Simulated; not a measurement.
# BP: one candidate of a structure search

The task: take a trial cell of BP to zero force and stress.

Computed with an electronic-structure code (DFT PBE, scalar-relativistic, plane waves, PAW, unless a step's input says otherwise).

## Step 1: The structure to begin with

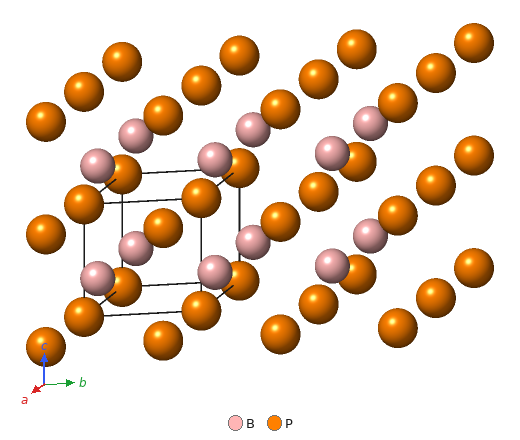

Start, viewed slightly off an axis; boron pink, phosphorus orange. 2×3×2 cells are drawn. Atoms on the faces are drawn again on the opposite ones.

Structure file:

```xyz
2
Lattice="2.9850 0.0000 0.0000 -1.4925 2.5851 0.0000 0.0000 0.0000 2.9114" Properties=species:S:1:pos:R:3 pbc="T T T"
B     1.4925    0.8617    1.4557
P     0.0000    0.0000    0.0000
```

A structure generator made this guess: species swapped into a database cell of WC (P-6m2, No. 187), with P on the W sites and B on the C sites. The dimensions are guesses.

## Step 2: A first look at the guess

Contents of input.yaml:

```yaml
crystal:
  lattice:
    - [2.98497784, 0.0, 0.0]
    - [-1.49248892, 2.58506664, 0.0]
    - [0.0, 0.0, 2.91139395]
  atoms:
    - { symbol: B, position: [0.66666667, 0.33333333, 0.5] }
    - { symbol: P, position: [0.0, 0.0, 0.0] }
basis:
  ecutwfc: 420
kpoints:
  mp_grid: { grid: [6, 6, 6] }
hamiltonian:
  xc: pbe
scf:
  occupations: { method: gaussian, width: 0.1 }
  lower_state_search: "off"
output:
  forces: true
  stress: true
  eigenvalues: true
```

Run with:

```
$ dft run input.yaml --threads 1 --pin off --max-ram 2560MiB --backend cpu --events-out ev --progress --plain --runs-dir out
```

Output, cut to the lines that bear on the results:

```text
Warning: RAYON_NUM_THREADS=1 ignored (pool sized by the plan → 1); use --threads N
[...]
Pseudopotentials: kind: paw
Pseudopotential: B, paw, valence charge 3, recommended cutoff 420 eV (normal), B.paw
Pseudopotential: P, paw, valence charge 5, recommended cutoff 420 eV (normal), P.paw
Functional definition: PBE
[...]
Crystal: 2 atoms, lattice volume = 22.465 Å³
Basis set: ecut = 420 eV, 405 PW (Γ), exchange–correlation on 40×40×40 points (8 copies of the dense FFT grid, shifted against one another)
Bands: 8, of which v1, the nominal top of the filled ones, is band 4 counted from 1 (3 counted from 0)
Symmetry: 12 space group operations
Space group: P-6m2 (ITA 187), of the structure as read, at distance tolerance 2.8e-5 Å
k-points: 28 of 216 (time reversal used)
[...]
SCF iter   1: F=—  HF=-909.751596 eV  |F-HF|=—  |Δ(HF+E_count)|=         —  Δρ=3.93e-3  dr2=2.05e-3  ethr=1.77e-3  ⟨swp⟩=5.5  Hψ=1789  notcnv=0
[...]
SCF iter   6: F=-909.751643 eV  HF=-909.751643 eV  |F-HF|=3.35e-10  |Δ(HF+E_count)|=   8.88e-9  Δρ=1.59e-6  dr2=6.63e-10  ethr=4.02e-10  ⟨swp⟩=3.4  Hψ=949  notcnv=0
[...]
SCF converged after 6 iterations
Free energy (F): -909.751643 eV
[...]
E sigma→0 (E₀):  -909.747372 eV
Entropy (-TS):   -0.008542 eV (-4.271 meV/atom)
Fermi energy:    9.989977 eV
[...]
--- Forces (eV/Å), atoms counted from 1 ---
  atom   1  B      0.00000000    -0.00000000     0.00000000
  atom   2  P      0.00000000     0.00000000     0.00000000
[...]
--- Stress (GPa, compression-positive) ---
       -4.579546      -0.000000       0.000000
       -0.000000      -4.579546       0.000000
        0.000000       0.000000     -26.655362
  P = ⅓ Tr σ = -11.9382 GPa (-119.382 kbar)
--- Band table (eV; the first three rows and the last of 28) ---
  k-point 0: bands = ["-5.6931", "8.0383", "10.6649", "10.6649", "12.3565", "15.0288", "15.0288", "16.2767"]
[...]
```

It took 0.44 s on 1 thread of AMD EPYC 9R45 (Zen 5), shared host; peak memory 0.29 GiB.

From the probe: pressure -11.9 GPa, largest force 0.00 eV/Å, gap on this mesh none (metal). A cheap, loose relaxation comes first.

## Step 3: A loose first relaxation

input.yaml, as its differences from that of step 2:

```diff
@@ -21 +21,6 @@
   eigenvalues: true
+relax:
+  adjacent_minimum: "off"
+  f_tol: 0.04
+  max_steps: 70
+  cell: { stress_tol: 0.4 }
```

Run with:

```
$ dft run input.yaml --threads 1 --pin off --max-ram 2560MiB --backend cpu --events-out ev --progress --plain --runs-dir out
```

Output:

```text
Warning: RAYON_NUM_THREADS=1 ignored (pool sized by the plan → 1); use --threads N
Engine: dft, x86_64-unknown-linux-gnu
[... 4 set-up lines as earlier in the session ...]
  parameter kappa = 0.804
  parameter beta = 0.06672455060314922
  exchange = pbe_x(kappa = kappa, mu = beta*pi^2/3)
  correlation = pbe_c(beta = beta)
Crystal: 2 atoms, lattice volume = 22.465 Å³
Basis set: ecut = 420 eV, 405 PW (Γ), exchange–correlation on 40×40×40 points (8 copies of the dense FFT grid, shifted against one another)
Bands: 8, of which v1, the nominal top of the filled ones, is band 4 counted from 1 (3 counted from 0)
[... 2 set-up lines as earlier in the session ...]
k-points: 28 of 216 (time reversal used)
Non-local potential: B, projectors of the file, l = 0: 2, l = 1: 2, l = 2: 1
Non-local potential: P, projectors of the file, l = 0: 2, l = 1: 2, l = 2: 2
PAW form: soft (Blöchl's): semilocal exchange-correlation on the pseudo side does not see the compensation charge
PAW one-centre angular grid: B, 110 points (default); XC on 64 Gauss nodes
PAW one-centre angular grid: P, 110 points (default); XC on 64 Gauss nodes
Initial density: superposition of atomic densities (neutral atoms: chi_scale 0, normalization atom), corrected by the library's trained network
Initial wavefunctions: pseudopotential atomic-orbital guess
Functional: x = pbe(κ = 0.804, μ = 0.2195149727645171), c = pbe(β = 0.06672455060314922)
SCF iter   1: F=—  HF=-909.751596 eV  |F-HF|=—  |Δ(HF+E_count)|=         —  Δρ=3.93e-3  dr2=2.05e-3  ethr=1.77e-3  ⟨swp⟩=5.5  Hψ=1789  notcnv=0
preconditioner: auto → none  [insulator: Δε(μ)=0.107 eV  Ē_g=11.394 eV  σ=0.100 eV  W_gap=0.54  n_scr=2 (ndim 8)  ℏωp=22.2 eV  f_vac=0.000  D(μ)=1.72/eV (n_scr^D=20)  ε∞_Penn≈4.8]
SCF iter   2: F=—  HF=-909.751404 eV  |F-HF|=—  |Δ(HF+E_count)|=   1.92e-4  Δρ=1.83e-3  dr2=2.76e-4  ethr=2.56e-5  ⟨swp⟩=1.6  Hψ=480  notcnv=0
SCF iter   3: F=—  HF=-909.751626 eV  |F-HF|=—  |Δ(HF+E_count)|=   2.23e-4  Δρ=4.81e-4  dr2=1.74e-5  ethr=3.45e-6  ⟨swp⟩=2.0  Hψ=297  notcnv=0
SCF iter   4: F=—  HF=-909.751643 eV  |F-HF|=—  |Δ(HF+E_count)|=   1.68e-5  Δρ=2.90e-5  dr2=1.22e-7  ethr=2.18e-7  ⟨swp⟩=2.2  Hψ=318  notcnv=0
iter 5 did not close the SCF: its close was put off for the readings that it lacked (scf_convergence_deferred on its scf_iter line)
SCF iter   5: F=-909.751643 eV  HF=-909.751643 eV  |F-HF|=2.39e-8  |Δ(HF+E_count)|=   4.14e-8  Δρ=9.97e-6  dr2=3.21e-8  ethr=1.53e-9  ⟨swp⟩=2.1  Hψ=295  notcnv=0
SCF iter   6: F=-909.751643 eV  HF=-909.751643 eV  |F-HF|=3.35e-10  |Δ(HF+E_count)|=   8.88e-9  Δρ=1.59e-6  dr2=6.63e-10  ethr=4.02e-10  ⟨swp⟩=3.4  Hψ=949  notcnv=0
SCF 1 converged in 6 iterations: F = -909.751643 eV  dr2 = 6.63e-10
relax step   1: F+E_penalty+E_count = -909.75164306 eV  Δ(F+E_penalty+E_count) = +0.000e0 eV  max|allowed force component| = 2.591e-16 eV/Å  Δτ_max = 0.0000 Å  P = -11.938 GPa  Ω = 22.465 Å³  (6 SCF iters, dr2 threshold 1.00e-7 eV, accepted)
Crystal: 2 atoms, lattice volume = 21.621 Å³
Initial density: handed on by an earlier stage of this run
Initial wavefunctions: those handed on with the density
iter 1 solved again at ethr=1.55e-4 eV; its pass at ethr=3.10e-3 eV (dr2=1.24e-2 eV) is discarded
SCF iter   1: F=—  HF=-909.891676 eV  |F-HF|=—  |Δ(HF+E_count)|=         —  Δρ=7.47e-3  dr2=1.24e-2  ethr=1.55e-4  ⟨swp⟩=1.0  Hψ=2154  notcnv=0
preconditioner: auto → none  [insulator: Δε(μ)=0.208 eV  Ē_g=11.763 eV  σ=0.100 eV  W_gap=0.58  n_scr=2 (ndim 8)  ℏωp=22.6 eV  f_vac=0.000  D(μ)=0.64/eV (n_scr^D=2)  ε∞_Penn≈4.7]
SCF iter   2: F=—  HF=-909.888731 eV  |F-HF|=—  |Δ(HF+E_count)|=   2.95e-3  Δρ=2.89e-3  dr2=1.16e-3  ethr=1.55e-4  ⟨swp⟩=2.2  Hψ=307  notcnv=0
SCF iter   3: F=—  HF=-909.888602 eV  |F-HF|=—  |Δ(HF+E_count)|=   1.29e-4  Δρ=1.34e-3  dr2=2.10e-4  ethr=1.45e-5  ⟨swp⟩=1.6  Hψ=267  notcnv=0
SCF iter   4: F=—  HF=-909.888602 eV  |F-HF|=—  |Δ(HF+E_count)|=   2.34e-7  Δρ=1.07e-4  dr2=1.26e-6  ethr=2.63e-6  ⟨swp⟩=1.0  Hψ=224  notcnv=0
SCF iter   5: F=—  HF=-909.888605 eV  |F-HF|=—  |Δ(HF+E_count)|=   2.95e-6  Δρ=7.90e-6  dr2=6.77e-9  ethr=2.50e-9  ⟨swp⟩=5.9  Hψ=1189  notcnv=0
SCF iter   6: F=-909.888605 eV  HF=-909.888605 eV  |F-HF|=2.94e-10  |Δ(HF+E_count)|=   2.28e-9  Δρ=2.07e-6  dr2=3.69e-10  ethr=8.46e-11  ⟨swp⟩=1.1  Hψ=667  notcnv=0
SCF 2 converged in 6 iterations: F = -909.888605 eV  dr2 = 3.69e-10
relax step   2: F+E_penalty+E_count = -909.88860471 eV  Δ(F+E_penalty+E_count) = -1.370e-1 eV  max|allowed force component| = 5.921e-16 eV/Å  Δτ_max = 0.0000 Å  P = -6.189 GPa  Ω = 21.621 Å³  energy of the carried Pulay correction = +4.876e-4 eV  (6 SCF iters, dr2 threshold 2.00e-7 eV, accepted)
Crystal: 2 atoms, lattice volume = 20.566 Å³
Basis set: ecut = 420 eV, 393 PW (Γ), exchange–correlation on 40×40×40 points (8 copies of the dense FFT grid, shifted against one another)
iter 1 solved again at ethr=1.30e-4 eV; its pass at ethr=3.10e-3 eV (dr2=1.04e-2 eV) is discarded
SCF iter   1: F=—  HF=-909.905835 eV  |F-HF|=—  |Δ(HF+E_count)|=         —  Δρ=6.22e-3  dr2=1.03e-2  ethr=1.30e-4  ⟨swp⟩=1.0  Hψ=2098  notcnv=0
preconditioner: auto → none  [insulator: Δε(μ)=0.116 eV  Ē_g=12.186 eV  σ=0.100 eV  W_gap=0.58  n_scr=0 (ndim 8)  ℏωp=23.2 eV  f_vac=0.000  D(μ)=0.56/eV (n_scr^D=0)  ε∞_Penn≈4.6]
SCF iter   2: F=—  HF=-909.902605 eV  |F-HF|=—  |Δ(HF+E_count)|=   3.23e-3  Δρ=1.81e-3  dr2=6.73e-4  ethr=1.29e-4  ⟨swp⟩=2.2  Hψ=305  notcnv=0
SCF iter   3: F=—  HF=-909.902421 eV  |F-HF|=—  |Δ(HF+E_count)|=   1.83e-4  Δρ=7.37e-4  dr2=8.91e-5  ethr=8.41e-6  ⟨swp⟩=2.1  Hψ=319  notcnv=0
SCF iter   4: F=—  HF=-909.902409 eV  |F-HF|=—  |Δ(HF+E_count)|=   1.22e-5  Δρ=1.07e-4  dr2=1.12e-6  ethr=1.11e-6  ⟨swp⟩=2.0  Hψ=329  notcnv=0
SCF iter   5: F=-909.902409 eV  HF=-909.902409 eV  |F-HF|=3.20e-10  |Δ(HF+E_count)|=   2.04e-7  Δρ=4.64e-6  dr2=3.63e-9  ethr=2.50e-9  ⟨swp⟩=5.4  Hψ=1141  notcnv=0
SCF 3 converged in 5 iterations: F = -909.902409 eV  dr2 = 3.63e-9
relax step   3: F+E_penalty+E_count = -909.90240926 eV  Δ(F+E_penalty+E_count) = -1.380e-2 eV  max|allowed force component| = 1.850e-16 eV/Å  Δτ_max = 0.0000 Å  P = +1.742 GPa  Ω = 20.566 Å³  energy of the carried Pulay correction = +1.163e-3 eV  (5 SCF iters, dr2 threshold 2.00e-7 eV, accepted)
Crystal: 2 atoms, lattice volume = 20.620 Å³
iter 1 solved again at ethr=5.31e-6 eV; its pass at ethr=3.10e-3 eV (dr2=4.24e-4 eV) is discarded
SCF iter   1: F=—  HF=-909.908646 eV  |F-HF|=—  |Δ(HF+E_count)|=         —  Δρ=1.59e-3  dr2=4.39e-4  ethr=5.31e-6  ⟨swp⟩=2.0  Hψ=2002  notcnv=0
preconditioner: auto → none  [insulator: Δε(μ)=0.298 eV  Ē_g=12.172 eV  σ=0.100 eV  W_gap=0.59  n_scr=2 (ndim 8)  ℏωp=23.1 eV  f_vac=0.000  D(μ)=0.62/eV (n_scr^D=2)  ε∞_Penn≈4.6]
SCF iter   2: F=—  HF=-909.908546 eV  |F-HF|=—  |Δ(HF+E_count)|=   1.00e-4  Δρ=6.84e-4  dr2=6.33e-5  ethr=5.31e-6  ⟨swp⟩=1.7  Hψ=262  notcnv=0
SCF iter   3: F=—  HF=-909.908538 eV  |F-HF|=—  |Δ(HF+E_count)|=   8.47e-6  Δρ=1.73e-4  dr2=5.83e-6  ethr=7.92e-7  ⟨swp⟩=2.0  Hψ=316  notcnv=0
SCF iter   4: F=-909.908536 eV  HF=-909.908536 eV  |F-HF|=2.97e-8  |Δ(HF+E_count)|=   1.36e-6  Δρ=4.35e-5  dr2=1.66e-7  ethr=2.50e-9  ⟨swp⟩=3.7  Hψ=1057  notcnv=0
SCF 4 converged in 4 iterations: F = -909.908536 eV  dr2 = 1.66e-7
relax step   4: F+E_penalty+E_count = -909.90853621 eV  Δ(F+E_penalty+E_count) = -6.127e-3 eV  max|allowed force component| = 7.401e-17 eV/Å  Δτ_max = 0.0000 Å  P = +0.788 GPa  Ω = 20.620 Å³  energy of the carried Pulay correction = +1.139e-3 eV  (4 SCF iters, dr2 threshold 2.00e-7 eV, accepted)
Crystal: 2 atoms, lattice volume = 20.806 Å³
iter 1 solved again at ethr=2.57e-6 eV; its pass at ethr=3.10e-3 eV (dr2=2.06e-4 eV) is discarded
SCF iter   1: F=—  HF=-909.908926 eV  |F-HF|=—  |Δ(HF+E_count)|=         —  Δρ=8.53e-4  dr2=2.03e-4  ethr=2.57e-6  ⟨swp⟩=2.3  Hψ=1960  notcnv=0
preconditioner: auto → none  [insulator: Δε(μ)=0.374 eV  Ē_g=12.099 eV  σ=0.100 eV  W_gap=0.60  n_scr=2 (ndim 8)  ℏωp=23.0 eV  f_vac=0.000  D(μ)=0.66/eV (n_scr^D=2)  ε∞_Penn≈4.6]
SCF iter   2: F=—  HF=-909.908865 eV  |F-HF|=—  |Δ(HF+E_count)|=   6.17e-5  Δρ=2.08e-4  dr2=8.19e-6  ethr=2.54e-6  ⟨swp⟩=2.3  Hψ=306  notcnv=0
SCF iter   3: F=—  HF=-909.908864 eV  |F-HF|=—  |Δ(HF+E_count)|=   8.96e-7  Δρ=9.65e-5  dr2=1.14e-6  ethr=1.02e-7  ⟨swp⟩=2.1  Hψ=318  notcnv=0
SCF iter   4: F=-909.908864 eV  HF=-909.908864 eV  |F-HF|=1.38e-8  |Δ(HF+E_count)|=   2.28e-7  Δρ=1.68e-5  dr2=3.11e-8  ethr=2.50e-9  ⟨swp⟩=5.0  Hψ=1128  notcnv=0
SCF 5 converged in 4 iterations: F = -909.908864 eV  dr2 = 3.11e-8
relax step   5: F+E_penalty+E_count = -909.90886390 eV  Δ(F+E_penalty+E_count) = -3.277e-4 eV  max|allowed force component| = 5.551e-16 eV/Å  Δτ_max = 0.0000 Å  P = -0.454 GPa  Ω = 20.806 Å³  energy of the carried Pulay correction = +1.012e-3 eV  (4 SCF iters, dr2 threshold 2.00e-7 eV, accepted)
Crystal: 2 atoms, lattice volume = 20.731 Å³
iter 1 solved again at ethr=4.26e-7 eV; its pass at ethr=3.10e-3 eV (dr2=3.41e-5 eV) is discarded
SCF iter   1: F=—  HF=-909.909093 eV  |F-HF|=—  |Δ(HF+E_count)|=         —  Δρ=3.43e-4  dr2=3.35e-5  ethr=4.26e-7  ⟨swp⟩=2.1  Hψ=1937  notcnv=0
preconditioner: auto → none  [insulator: Δε(μ)=0.346 eV  Ē_g=12.127 eV  σ=0.100 eV  W_gap=0.59  n_scr=2 (ndim 8)  ℏωp=23.1 eV  f_vac=0.000  D(μ)=0.64/eV (n_scr^D=2)  ε∞_Penn≈4.6]
SCF iter   2: F=—  HF=-909.909085 eV  |F-HF|=—  |Δ(HF+E_count)|=   8.64e-6  Δρ=7.64e-5  dr2=1.20e-6  ethr=4.19e-7  ⟨swp⟩=2.3  Hψ=308  notcnv=0
SCF iter   3: F=-909.909084 eV  HF=-909.909084 eV  |F-HF|=7.25e-9  |Δ(HF+E_count)|=   2.87e-7  Δρ=3.36e-5  dr2=1.45e-7  ethr=2.50e-9  ⟨swp⟩=5.0  Hψ=1128  notcnv=0
SCF 6 converged in 3 iterations: F = -909.909084 eV  dr2 = 1.45e-7
relax step   6: F+E_penalty+E_count = -909.90908447 eV  Δ(F+E_penalty+E_count) = -2.206e-4 eV  max|allowed force component| = 1.850e-16 eV/Å  Δτ_max = 0.0000 Å  P = +0.047 GPa  Ω = 20.731 Å³  energy of the carried Pulay correction = +1.063e-3 eV  (3 SCF iters, dr2 threshold 2.00e-7 eV, accepted)
Initial wavefunctions: pseudopotential atomic-orbital guess (no wavefunctions were taken with the density)
iter 1 solved again at ethr=4.47e-7 eV; its pass at ethr=3.10e-3 eV (dr2=3.58e-5 eV) is discarded
SCF iter   1: F=—  HF=-909.908420 eV  |F-HF|=—  |Δ(HF+E_count)|=         —  Δρ=1.14e-4  dr2=3.74e-7  ethr=4.47e-7  ⟨swp⟩=2.8  Hψ=2406  notcnv=0
SCF iter   2: F=—  HF=-909.908422 eV  |F-HF|=—  |Δ(HF+E_count)|=   2.82e-6  Δρ=5.83e-5  dr2=1.02e-7  ethr=4.67e-9  ⟨swp⟩=2.2  Hψ=328  notcnv=0
SCF iter   3: F=—  HF=-909.908423 eV  |F-HF|=—  |Δ(HF+E_count)|=   5.00e-7  Δρ=8.97e-6  dr2=2.18e-8  ethr=1.27e-9  ⟨swp⟩=2.4  Hψ=318  notcnv=0
SCF iter   4: F=-909.908423 eV  HF=-909.908423 eV  |F-HF|=1.77e-11  |Δ(HF+E_count)|=   5.82e-9  Δρ=8.38e-7  dr2=7.52e-11  ethr=1.60e-11  ⟨swp⟩=3.0  Hψ=840  notcnv=0
SCF 7 converged in 4 iterations: F = -909.908423 eV  dr2 = 7.52e-11
relax step   7: F+E_penalty+E_count = -909.90842287 eV  Δ(F+E_penalty+E_count) = +6.616e-4 eV  max|allowed force component| = 1.110e-16 eV/Å  Δτ_max = 0.0000 Å  P = +0.002 GPa  Ω = 20.731 Å³  stress off target by 1.01e-1 GPa  SCF on the basis re-selected at this cell (its energy is not comparable with the rows above)  (4 SCF iters)
basis re-selected at this cell: Δ(F+E_penalty+E_count) = +6.616e-4 eV, ΔP = -0.046 GPa vs the last step (what re-selecting the basis moved, of the pressure what is left beyond the Pulay correction that the steps carried, after the strain that the cell walked since its last selection, with what the two solves' SCF thresholds leave and, on support functions, any second-order correction that the steps lacked; it is no measure of the basis error at this ecutwfc). This SCF's stress stands 1.01e-1 GPa from its target on what of the cell is left free (relax.cell.stress_tol is 4.00e-1 GPa) and its largest allowed force component is 1.11e-16 eV/Å (relax.f_tol is 4.00e-2 eV/Å): within both
SCF converged after 4 iterations
Free energy (F): -909.908423 eV
Harris-Foulkes:  -909.908423 eV  (|F-HF|=1.77e-11)
Internal energy: -909.905221 eV  (E = F + TS)
E sigma→0 (E₀):  -909.906822 eV
Entropy (-TS):   -0.003202 eV (-1.601 meV/atom)
Fermi energy:    11.436981 eV
--- Per-component energies (eV) ---
  E_band       = 38.479224
  E_kinetic    = 117.610481
  E_local      = -28.531501  (includes V_loc(G=0)·N_el)
  E_nonlocal   = 45.677972
  E_hartree    = 6.588763
  E_xc         = -93.965369
  E_vxc        = -99.548447  (∫ρ·V_xc dr)
  E_paw        = -647.585450  (= ΣΔE_a)
  E_vpaw       = -9.906819  (= ΣTr[D̂ρ^β])
  E_aug_tail   = 0.000001  (compensation charges beyond the density's cutoff)
  E_ewald      = -309.700118
  E_smearing   = -0.003202  (= −TS)
  E_closure    = 0.000000  (closes the sum)
  Σ components = -909.908423   (vs F -909.908423, Δ=0.00e0)
--- Forces (eV/Å), atoms counted from 1 ---
  atom   1  B      0.00000000    -0.00000000     0.00000000
  atom   2  P      0.00000000     0.00000000     0.00000000
  max |Σ_I F_I| component: 7.40e-17 eV/Å
--- Stress (GPa, compression-positive) ---
        0.052851       0.000000       0.000000
       -0.000000       0.052851       0.000000
        0.000000       0.000000      -0.100534
  P = ⅓ Tr σ = 0.0017 GPa (0.017 kbar)
--- Band table (eV; the first three rows and the last of 28) ---
  k-point 0: bands = ["-5.3535", "10.2484", "11.1069", "11.1069", "15.4336", "15.8249", "15.8249", "16.6625"]
  k-point 1: bands = ["-4.8572", "7.0112", "11.5769", "11.5769", "16.1438", "16.1438", "16.7298", "19.3789"]
  k-point 2: bands = ["-3.4061", "2.8878", "12.9457", "12.9457", "16.4985", "16.4985", "17.6009", "20.8945"]
  k-point 27: bands = ["3.8099", "4.4629", "4.5638", "7.0689", "8.0485", "8.7928", "22.1650", "22.5171"]
--- Relaxed structure (6 steps of the walk, 6 accepted, 1 SCFs on fresh bases) ---
  F+E_penalty+E_count = -909.90842287 eV   max|allowed force component| = 1.110e-16 eV/Å   (the final SCF, on the basis selected at the relaxed cell)
  cell:  # Å, volume = 20.7307 Å³
    - [2.96759815476003, -4.2870359316590285e-33, 0.0]
    - [-1.483799077380015, 2.57001539024601, 0.0]
    - [0.0, 0.0, 2.7181453357599827]
  atoms:
    - { symbol: B, position: [0.6666666666666667, 0.3333333333333333, 0.5] }
    - { symbol: P, position: [1.8503717008154225e-17, -1.8503717008154228e-17, 0.0] }
```

Run time: 2.6 s. Hardware: 1 thread of AMD EPYC 9R45 (Zen 5), shared host; peak memory 0.31 GiB.

Step by step:

| step | E - E(step 1) (eV/cell) | largest force component (eV/Å) | pressure (GPa) | volume (Å³) |
| --- | --- | --- | --- | --- |
| 1 | 0.0000 | 0.0000 | -11.94 | 22.47 |
| 2 | -0.1370 | 0.0000 | -6.19 | 21.62 |
| 3 | -0.1508 | 0.0000 | 1.74 | 20.57 |
| 4 | -0.1569 | 0.0000 | 0.79 | 20.62 |
| 5 | -0.1572 | 0.0000 | -0.45 | 20.81 |
| 6 | -0.1574 | 0.0000 | 0.05 | 20.73 |
| 7 | -0.1568 | 0.0000 | 0.00 | 20.73 |

Step 1 is the start. Step 7 repeats the geometry before it on a plane-wave basis chosen anew for that cell, so its energy need not be comparable with the rows above.

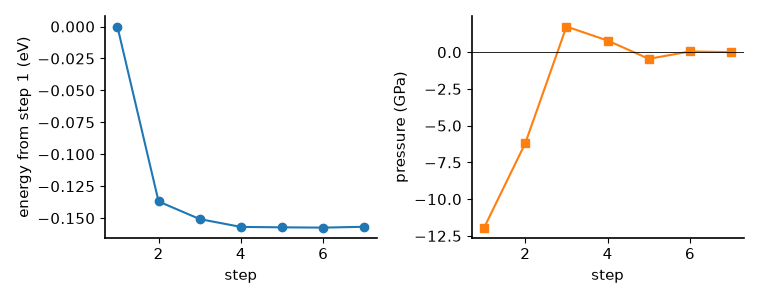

Energy and pressure along the relaxation.

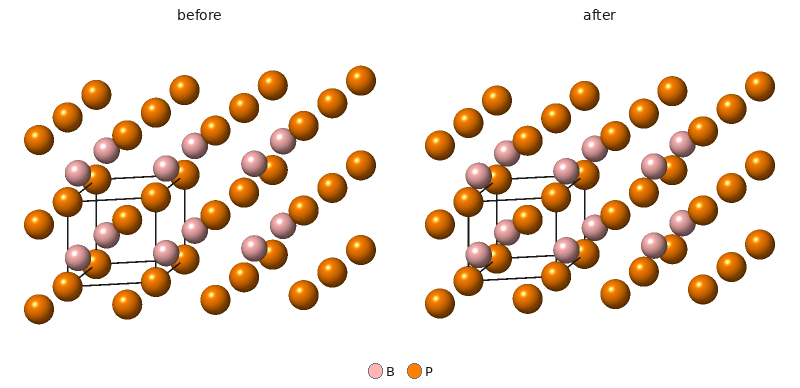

The structure before (left) and after (right) the relaxation, drawn at the same scale.

|  | before | after | change |
| --- | --- | --- | --- |
| a (Å) | 2.985 | 2.968 | -0.6 % |
| b (Å) | 2.985 | 2.968 | -0.6 % |
| c (Å) | 2.911 | 2.718 | -6.6 % |
| volume (Å³/atom) | 11.23 | 10.37 | -7.7 % |
| shortest distance (Å) | 2.256 | 2.187 | -3.1 % |
| space group (0.01 Å) | P-6m2 | P-6m2 | same |

Forces and stress were held to the start's 12 operations: a distortion of lower symmetry was not tested.

(Continued in part 2 of 2.)
